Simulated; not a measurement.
# Run report: BPH₄ClF, nudged elastic band

System: BPH₄ClF.
Method: RKS PBE0-D4/6-31G*.

One setting was made poor on purpose. It belongs to a series of runs on one base structure; here: band between the two ends. Figures and captions count atoms from 1; the log counts them from 0 in places.

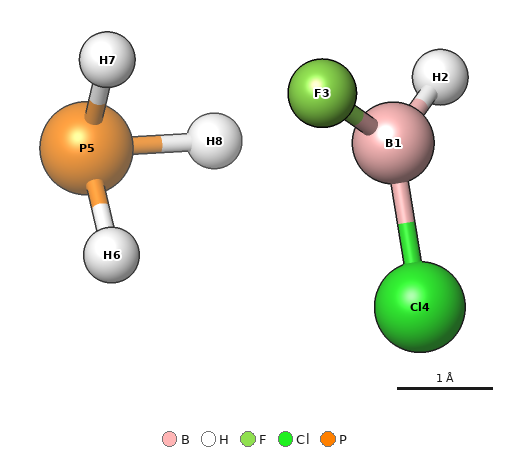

*The starting structure (ball-and-stick view, seen at a tilt; atoms are numbered from 1 in the order of the input).*

Bond lengths as drawn: B–Cl 1.75 Å, B–F 1.31 Å, B–H 1.19 Å and H–P 1.42 Å.

Input
```yaml
crystal:
  periodic: [false, false, false]
  atoms:
    - { symbol: B, position_ang: [0.040952, 0.454037, -0.076441] }
    - { symbol: H, position_ang: [0.086366, 0.870298, 1.038561] }
    - { symbol: F, position_ang: [1.126499, 0.00769, -0.666556] }
    - { symbol: Cl, position_ang: [-1.468766, 0.455342, -0.9606] }
    - { symbol: P, position_ang: [-0.175682, -3.062499, 1.197679] }
    - { symbol: H, position_ang: [-0.765175, -2.81495, -0.071884] }
    - { symbol: H, position_ang: [1.072171, -2.491425, 0.823342] }
    - { symbol: H, position_ang: [-0.663066, -1.846591, 1.754] }
basis:
  gaussian: { orbitals: "6-31G*" }
hamiltonian:
  xc: pbe0
  dispersion: d4
neb:
  order_check: false
  images: 1
  f_tol: 0.05
  max_iterations: 60
  climbing: true
  final_atoms:
    - { symbol: B, position_ang: [-0.29806598, -0.72142596, -0.54289841] }
    - { symbol: H, position_ang: [0.37025781, 0.38979538, 2.52242545] }
    - { symbol: F, position_ang: [0.54859158, 0.15362778, -0.03160455] }
    - { symbol: Cl, position_ang: [-1.35316745, -0.17286087, -1.83887585] }
    - { symbol: P, position_ang: [-0.48050973, -2.46325259, 0.23633561] }
    - { symbol: H, position_ang: [-0.61923515, -3.19127714, -0.97002495] }
    - { symbol: H, position_ang: [0.90183619, -2.71337908, 0.42765838] }
    - { symbol: H, position_ang: [0.18359173, 0.29067448, 3.23508531] }
  initial_path:
    images:
      - { positions_ang: [[0.040952, 0.454037, -0.076441], [0.086366, 0.870298, 1.038561], [1.126499, 0.00769, -0.666556], [-1.468766, 0.455342, -0.9606], [-0.175682, -3.062499, 1.197679], [-0.765175, -2.81495, -0.071884], [1.072171, -2.491425, 0.823342], [-0.663066, -1.846591, 1.754]] }
      - { positions_ang: [[0.00180923, 0.00099178, 0.00321469], [-0.02109701, -0.00169764, 1.54304197], [1.15459219, 0.00626906, -0.6397015], [-1.59496894, -0.00319636, -0.95065038], [-0.28397181, -2.07932972, 0.69230819], [-0.83274532, -2.85664602, -0.36183008], [0.96756838, -2.62614352, 1.08071244], [-0.13788771, -0.86834558, 1.67100566]] }
      - { positions_ang: [[-0.29806598, -0.72142596, -0.54289841], [0.37025781, 0.38979538, 2.52242545], [0.54859158, 0.15362778, -0.03160455], [-1.35316745, -0.17286087, -1.83887585], [-0.48050973, -2.46325259, 0.23633561], [-0.61923515, -3.19127714, -0.97002495], [0.90183619, -2.71337908, 0.42765838], [0.18359173, 0.29067448, 3.23508531]] }
```

Launched with:
```bash
dft run input.yaml --threads 1 --pin off --max-ram 2048MiB --backend cpu --events-out ev --progress --plain --runs-dir out
```

The program's output
```
Engine: dft, aarch64-unknown-linux-gnu
Functional definition: PBE0
  parameter a = 0.25
  parameter kappa = 0.804
  parameter beta = 0.06672455060314922
  exchange = (1 - a)*pbe_x(kappa = kappa, mu = beta*pi^2/3) + a*exact_x
  correlation = pbe_c(beta = beta)
804 factors; integrals over basis functions are off by at most 3.4e-4 eV
mean field evaluation 1: about -25258.3989 eV, gradient 2.3e1 eV
mean field evaluation 2: about -25257.8519 eV, gradient 3.1e1 eV
mean field evaluation 4: about -25259.3067 eV, gradient 6.1e-1 eV
mean field evaluation 8: about -25259.3258 eV, gradient 5.2e-2 eV
mean field -25259.32585480 eV, -928.2631037781 hartree, gradient 6.0e-5 eV, S^2 0.000000; 0 other end points of the search recorded, 0 dependent functions left out
the calculation of the forces begins
reference -25259.32587703 eV, -928.2631045950 hartree; 25, 25 occupied and 51, 51 virtual orbitals, 804 factors
802 factors; integrals over basis functions are off by at most 9.0e-4 eV
mean field evaluation 16: about -25258.2978 eV, gradient 2.2e1 eV
mean field -25259.21330534 eV, -928.2589676614 hartree, gradient 5.4e-5 eV, S^2 0.000000; 0 other end points of the search recorded, 0 dependent functions left out
[... from here on the field's lines of each further geometry are left out, up to the last ...]
NEB iter   1: max|band force component| = 6.037e0 eV/Å  barrier→ = 4.1142 eV  barrier← = 4.0158 eV  Δτ_max = 0.2000 Å  (75 SCF iters)
NEB iter   2: max|band force component| = 3.778e0 eV/Å  barrier→ = 2.9109 eV  barrier← = 2.8125 eV  Δτ_max = 0.1945 Å  (32 SCF iters)
NEB iter   3: max|band force component| = 2.771e0 eV/Å  barrier→ = 1.9941 eV  barrier← = 1.8957 eV  Δτ_max = 0.1969 Å  (33 SCF iters)
NEB iter   4: max|band force component| = 1.533e0 eV/Å  barrier→ = 1.0489 eV  barrier← = 0.9505 eV  Δτ_max = 0.1841 Å  (33 SCF iters)
NEB iter   5: max|band force component| = 1.067e0 eV/Å  barrier→ = 0.6717 eV  barrier← = 0.5733 eV  Δτ_max = 0.1681 Å  (28 SCF iters)
NEB iter   6: max|band force component| = 9.458e-1 eV/Å  barrier→ = 0.5332 eV  barrier← = 0.4348 eV  Δτ_max = 0.2000 Å  (27 SCF iters)
NEB iter   7: max|band force component| = 9.955e-1 eV/Å  barrier→ = 0.4649 eV  barrier← = 0.3665 eV  Δτ_max = 0.0768 Å  (28 SCF iters)
NEB iter   8: max|band force component| = 6.201e-1 eV/Å  barrier→ = 0.4349 eV  barrier← = 0.3365 eV  Δτ_max = 0.0985 Å  (28 SCF iters)
NEB iter   9: max|band force component| = 6.119e-1 eV/Å  barrier→ = 0.4376 eV  barrier← = 0.3392 eV  Δτ_max = 0.1011 Å  (27 SCF iters)
NEB iter  10: max|band force component| = 7.816e-1 eV/Å  barrier→ = 0.4100 eV  barrier← = 0.3116 eV  Δτ_max = 0.0502 Å  (28 SCF iters)
NEB iter  11: max|band force component| = 4.427e-1 eV/Å  barrier→ = 0.3767 eV  barrier← = 0.2783 eV  CI = image 1  Δτ_max = 0.1001 Å  (28 SCF iters)
NEB iter  12: max|band force component| = 4.493e-1 eV/Å  barrier→ = 0.4922 eV  barrier← = 0.3938 eV  CI = image 1  Δτ_max = 0.2000 Å  (28 SCF iters)
NEB iter  13: max|band force component| = 7.267e-1 eV/Å  barrier→ = 0.6875 eV  barrier← = 0.5891 eV  CI = image 1  Δτ_max = 0.1003 Å  (27 SCF iters)
NEB iter  14: max|band force component| = 6.450e-1 eV/Å  barrier→ = 0.7230 eV  barrier← = 0.6246 eV  CI = image 1  Δτ_max = 0.2000 Å  (27 SCF iters)
NEB iter  15: max|band force component| = 6.959e-1 eV/Å  barrier→ = 0.7666 eV  barrier← = 0.6682 eV  CI = image 1  Δτ_max = 0.2000 Å  (26 SCF iters)
NEB iter  16: max|band force component| = 6.980e-1 eV/Å  barrier→ = 0.8083 eV  barrier← = 0.7099 eV  CI = image 1  Δτ_max = 0.1983 Å  (27 SCF iters)
NEB iter  17: max|band force component| = 1.034e0 eV/Å  barrier→ = 1.1206 eV  barrier← = 1.0222 eV  CI = image 1  Δτ_max = 0.1998 Å  (28 SCF iters)
NEB iter  18: max|band force component| = 1.549e0 eV/Å  barrier→ = 1.4571 eV  barrier← = 1.3587 eV  CI = image 1  Δτ_max = 0.0980 Å  (28 SCF iters)
NEB iter  19: max|band force component| = 1.880e0 eV/Å  barrier→ = 1.8102 eV  barrier← = 1.7118 eV  CI = image 1  Δτ_max = 0.2000 Å  (27 SCF iters)
NEB iter  20: max|band force component| = 2.000e0 eV/Å  barrier→ = 2.5557 eV  barrier← = 2.4573 eV  CI = image 1  Δτ_max = 0.1971 Å  (33 SCF iters)
NEB iter  21: max|band force component| = 1.906e0 eV/Å  barrier→ = 2.0272 eV  barrier← = 1.9288 eV  CI = image 1  Δτ_max = 0.2000 Å  (29 SCF iters)
NEB iter  22: max|band force component| = 1.074e0 eV/Å  barrier→ = 2.0188 eV  barrier← = 1.9204 eV  CI = image 1  Δτ_max = 0.0999 Å  (33 SCF iters)
NEB iter  23: max|band force component| = 8.751e-1 eV/Å  barrier→ = 1.8583 eV  barrier← = 1.7599 eV  CI = image 1  Δτ_max = 0.0991 Å  (27 SCF iters)
NEB iter  24: max|band force component| = 1.051e0 eV/Å  barrier→ = 1.7756 eV  barrier← = 1.6772 eV  CI = image 1  Δτ_max = 0.0497 Å  (28 SCF iters)
NEB iter  25: max|band force component| = 9.455e-1 eV/Å  barrier→ = 1.7621 eV  barrier← = 1.6637 eV  CI = image 1  Δτ_max = 0.0784 Å  (28 SCF iters)
NEB iter  26: max|band force component| = 7.060e-1 eV/Å  barrier→ = 1.7284 eV  barrier← = 1.6300 eV  CI = image 1  Δτ_max = 0.0530 Å  (28 SCF iters)
NEB iter  27: max|band force component| = 3.161e-1 eV/Å  barrier→ = 1.7107 eV  barrier← = 1.6123 eV  CI = image 1  Δτ_max = 0.0203 Å  (28 SCF iters)
NEB iter  28: max|band force component| = 2.119e-1 eV/Å  barrier→ = 1.7069 eV  barrier← = 1.6085 eV  CI = image 1  Δτ_max = 0.0198 Å  (28 SCF iters)
NEB iter  29: max|band force component| = 7.987e-2 eV/Å  barrier→ = 1.7045 eV  barrier← = 1.6061 eV  CI = image 1  Δτ_max = 0.0239 Å  (28 SCF iters)
NEB iter  30: max|band force component| = 6.880e-2 eV/Å  barrier→ = 1.7035 eV  barrier← = 1.6051 eV  CI = image 1  Δτ_max = 0.0169 Å  (28 SCF iters)
NEB iter  31: max|band force component| = 5.801e-2 eV/Å  barrier→ = 1.7030 eV  barrier← = 1.6046 eV  CI = image 1  Δτ_max = 0.0423 Å  (23 SCF iters)
NEB iter  32: max|band force component| = 5.876e-2 eV/Å  barrier→ = 1.7024 eV  barrier← = 1.6040 eV  CI = image 1  Δτ_max = 0.0212 Å  (28 SCF iters)
the calculation of the forces begins
reference -25257.59269495 eV, -928.1994113282 hartree; 25, 25 occupied and 51, 51 virtual orbitals, 804 factors
804 factors; integrals over basis functions are off by at most 4.1e-4 eV
mean field evaluation 288: about -25257.5927 eV, gradient 2.9e-3 eV
mean field -25257.59267406 eV, -928.1994105603 hartree, gradient 1.2e-5 eV, S^2 0.000000; 1 other end points of the search recorded, 0 dependent functions left out
the calculation of the forces begins
reference -25257.59269495 eV, -928.1994113282 hartree; 25, 25 occupied and 51, 51 virtual orbitals, 804 factors
NEB iter  33: max|band force component| = 4.078e-2 eV/Å  barrier→ = 1.7021 eV  barrier← = 1.6037 eV  CI = image 1  Δτ_max = 0.0000 Å  (54 SCF iters)
```

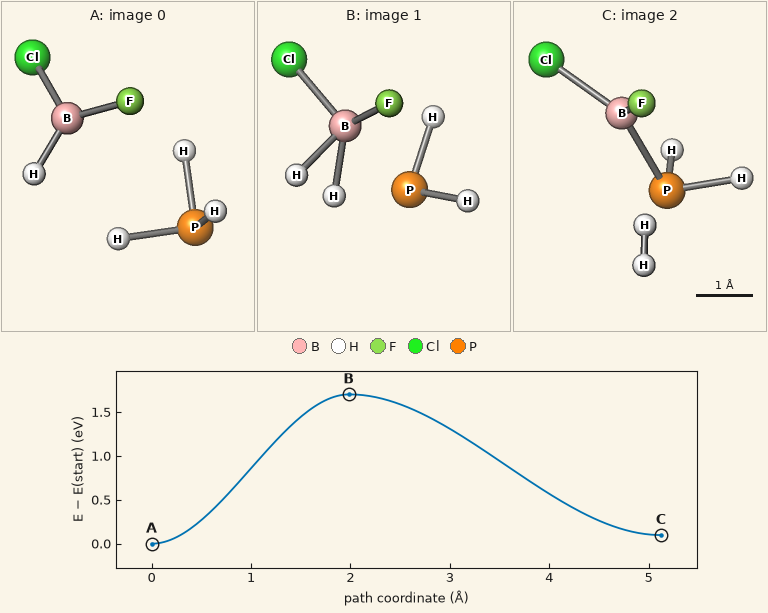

*Images of the last band (counted from 0; ball-and-stick, seen at a tilt) above the energy along the path; the line is a cubic interpolation that uses the forces.*

The highest image is number 1, 1.702 eV above the start and 1.604 eV above the end (the climbing image); the end lies 0.098 eV above the start. The path is 5.12 Å long. The band converged in 33 iterations.

```
Total energy: -25257.74006543 eV, -928.2048270934 hartree
Atom 0 at    -0.041833    -0.367806     0.149679 Å, force    -0.038351     0.014424     0.026919 eV/Å
Atom 1 at    -0.012968     0.394315     1.221862 Å, force    -0.010601    -0.018417    -0.021783 eV/Å
Atom 2 at     1.160687    -0.324829    -0.454450 Å, force     0.034399     0.003515     0.000125 eV/Å
Atom 3 at    -1.523988     0.152098    -0.724351 Å, force    -0.000017     0.010495     0.001408 eV/Å
Atom 4 at    -0.426012    -2.357338     0.961906 Å, force     0.001271    -0.019152     0.003154 eV/Å
Atom 5 at    -0.700542    -2.628147    -0.401225 Å, force    -0.003586    -0.006582     0.003812 eV/Å
Atom 6 at     0.954182    -2.678855     0.874045 Å, force    -0.002505     0.001702    -0.001598 eV/Å
Atom 7 at    -0.156226    -0.617536     1.410635 Å, force     0.019389     0.014014    -0.012038 eV/Å
Dipole moment:     0.165595    -0.166802     0.350985 e Å
this run last wrote the band of iteration 33 to [file]
```

The last band as extended XYZ (Å, eV, eV/Å)
```
8
Properties=species:S:1:pos:R:3:forces:R:3 image=0 energy=-25259.44212
B     0.0410    0.4540   -0.0764   -0.0030   0.0080   0.0013
H     0.0864    0.8703    1.0386   -0.0017  -0.0058  -0.0032
F     1.1265    0.0077   -0.6666   -0.0076  -0.0007  -0.0011
Cl   -1.4688    0.4553   -0.9606    0.0124  -0.0031   0.0030
P    -0.1757   -3.0625    1.1977    0.0197   0.0104  -0.0060
H    -0.7652   -2.8150   -0.0719   -0.0021  -0.0003   0.0002
H     1.0722   -2.4914    0.8233   -0.0184  -0.0084   0.0060
H    -0.6631   -1.8466    1.7540    0.0008  -0.0001  -0.0001
8
Properties=species:S:1:pos:R:3:forces:R:3 image=1 energy=-25257.74004
B    -0.0418   -0.3678    0.1497   -0.0384   0.0144   0.0269
H    -0.0130    0.3943    1.2219   -0.0106  -0.0184  -0.0218
F     1.1607   -0.3248   -0.4545    0.0344   0.0035   0.0001
Cl   -1.5240    0.1521   -0.7244    0.0000   0.0105   0.0014
P    -0.4260   -2.3573    0.9619    0.0013  -0.0192   0.0032
H    -0.7005   -2.6281   -0.4012   -0.0036  -0.0066   0.0038
H     0.9542   -2.6789    0.8740   -0.0025   0.0017  -0.0016
H    -0.1562   -0.6175    1.4106    0.0194   0.0140  -0.0120
8
Properties=species:S:1:pos:R:3:forces:R:3 image=2 energy=-25259.34371
B    -0.2981   -0.7214   -0.5429   -0.0170   0.0097  -0.0145
H     0.3703    0.3898    2.5224   -0.0002  -0.0009   0.0003
F     0.5486    0.1536   -0.0316   -0.0035   0.0015  -0.0082
Cl   -1.3532   -0.1729   -1.8389    0.0201  -0.0085   0.0211
P    -0.4805   -2.4633    0.2363   -0.0067   0.0019   0.0006
H    -0.6192   -3.1913   -0.9700    0.0008  -0.0021  -0.0032
H     0.9018   -2.7134    0.4277    0.0050  -0.0005   0.0031
H     0.1836    0.2907    3.2351    0.0013  -0.0012   0.0009
```

Results in brief

| quantity | value |
| --- | --- |
| outcome | converged |
| highest image above the start | 1.702 eV |
| highest image above the end | 1.604 eV |
| hardware | 1 thread of Arm Neoverse V1, 24 GiB of memory available, shared host |
| wall time | 1.8 min |
| peak memory | 0.16 GiB |

Notes

A deliberately poor setting: few images. Whether the highest image is a saddle point, and of what order, was not checked.
